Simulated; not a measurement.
# CHF₂SSi (charge −1): what the fields show

Input

```
crystal:
  periodic: [false, false, false]
  atoms:
    - {symbol: C, position_ang: [1.106879, 0.391130, -1.913883]}
    - {symbol: F, position_ang: [-1.461826, 0.949924, -3.094033]}
    - {symbol: F, position_ang: [-0.446647, -1.460645, -3.354144]}
    - {symbol: S, position_ang: [1.405797, 1.760456, -0.977338]}
    - {symbol: Si, position_ang: [0.031427, 0.198435, -3.478399]}
    - {symbol: H, position_ang: [1.880766, -0.411345, -1.842114]}
basis:
  gaussian:
    orbitals: def2-TZVPD
total_charge: -1
hamiltonian:
  xc: pbe0
output: {forces: true, orbitals: {seedname: orbitals}}
```

Run with:

```sh
dft run input.yaml --threads 2 --pin off --max-ram 4350MiB --events-out events.jsonl --progress --plain --runs-dir runs
```

Geometry: BLYP-D3(BJ)/def2-SVPD.

Level of theory: isolated molecule in a Gaussian basis; Kohn-Sham density functional theory, functional PBE0.

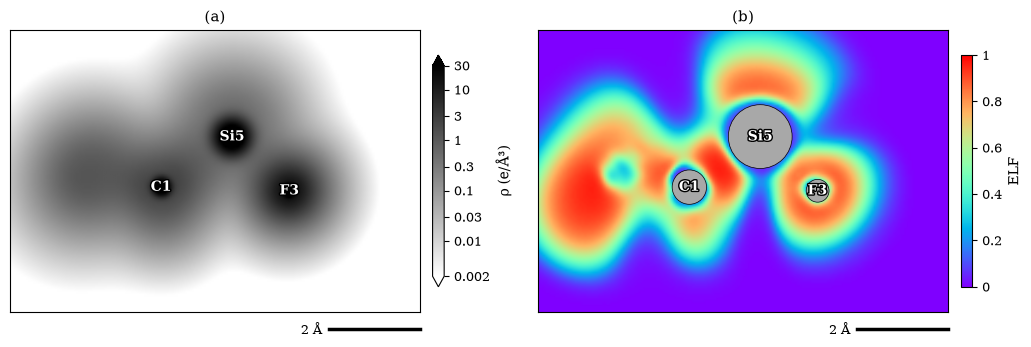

Figure 1. (a) total electron density; (b) electron localisation function on the plane of atoms C1, Si5 and F3. Grey discs cover the atomic cores in the ELF map.

> Describe what can be read from this map.

- The section cuts through C, F and Si sites.
- Si–F (1.73 Å): ρ is about 0.86 e/Å³ halfway; the ELF peaks at about 0.85 in the valence shell of F, 0.5 Å from its nucleus, and is about 0.55 at the midpoint.
- C–Si (1.91 Å): the density is about 0.9 e/Å³ at the midpoint; the ELF peaks at about 0.95 between the atoms: a covalent bond.
- The ELF also peaks beside F3, S4 and Si5, away from the bonds: lone-pair regions.

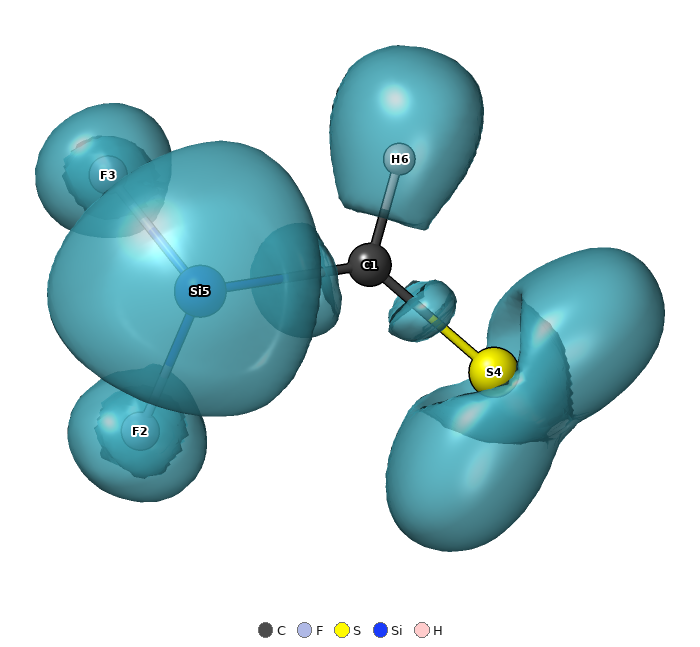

Figure 2. Isosurface of the electron localisation function at 0.8 (cyan), seen across its widest extent. Only the valence region is drawn (cores and ρ < 0.01 e/Å³ removed).

> Identify the bonds, lone pairs and shells in this picture.

The ELF exceeds this value in one region between bonded C–S atoms (shared pairs), one region between bonded C–Si atoms (shared pairs), one region around a hydrogen nucleus, one ring or bowl of non-bonding electrons around S, one lobe on Si, pointing away from the bonds (lone pairs) and two regions wrapped around F (its lone pairs, merged into a ring or cap).


C–S (1.69 Å): the ELF peaks at about 0.90 between the atoms; a covalent bond. Si–F (1.72 Å): the ELF peaks at about 0.85 in the valence shell of F, 0.6 Å from its nucleus, and is about 0.50 at the midpoint.

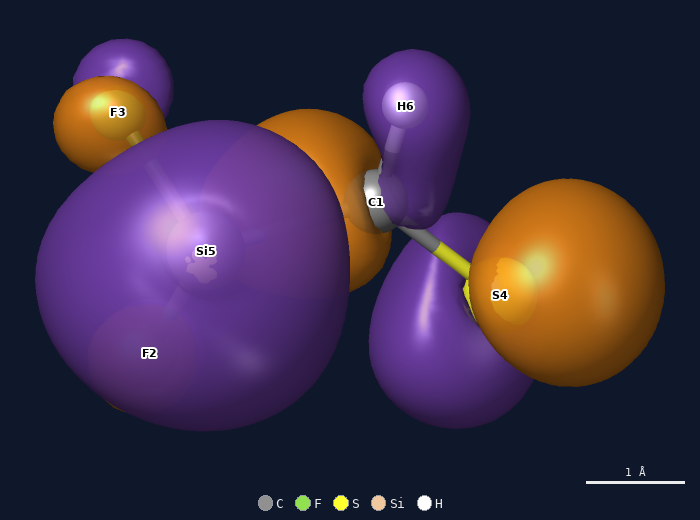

Figure 3. The HOMO at ±0.08 Å⁻³ᐟ² (orange and purple are the two phases), seen at a tilt.

> What is the character of this orbital?

Its weight (Hirshfeld) is mainly on Si5 (about 50 %), S4 (about 25 %) and C1 (about 15 %). Its energy is −1.08 eV.

The run behind this (6 atoms in its input) took 7.5 s (wall time) on 2 threads of Arm Neoverse V2. The host was shared with other jobs. The program was a development build.
